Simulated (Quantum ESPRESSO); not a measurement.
# Dipole at the next field: 1T-NbSTe, 1 layer

How the rows were computed: Quantum ESPRESSO 7.5, PBE, GBRV ultrasoft; sawtooth field along the normal with dipole correction, ions clamped, threshold 1e-9 Ry; cell area 10.826 Å².

| field (V/Å) | dipole (e Å a cell) |
| --- | --- |
| 0 | −0.05253 |
| 0.1 | −0.01870 |
| 0.2 | 0.01520 |

**Question.** What is the dipole at −0.2 V/Å, and what electrostatic thickness 4πα/A follows from the rows?

**Worked estimate.** The slope is (0.01520 − (−0.05253))/0.2 = 0.3386 e Å²/V, so 4πα/A = 180.95 × 0.3386/10.826 = 5.66 Å. Linear response gives p = −0.05253 + 0.3386 × (−0.2) = −0.12026 e Å; a parabola through the three rows gives −0.11998.

**The withheld run.** p = −0.12011 e Å. The line misses by 0.2 % of the induced dipole and the parabola by 0.2 %. The response is linear over this range.

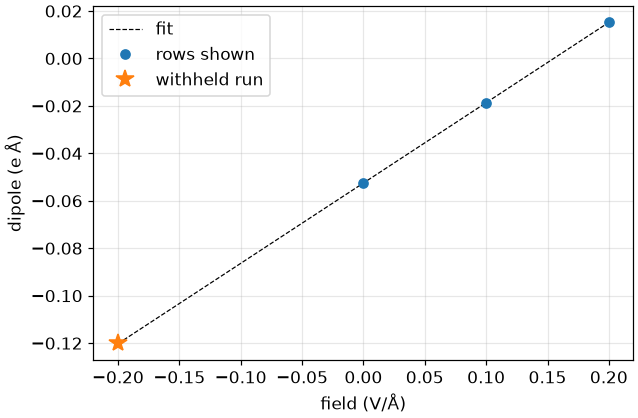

The rows shown, the fit and the withheld run.

**Limits.** Electrons alone respond; local and semilocal functionals tend to overscreen.

Wall times in the study that this comes from, which may hold more runs than are used here (Quantum ESPRESSO's pw.x, SCF, PBE, NbTeS, 3 atoms, k-mesh 12×12×1, cutoff 40 Ry): 4 runs, 48 to 58 s each, on 4 MPI ranks of Arm Neoverse V1, shared host.
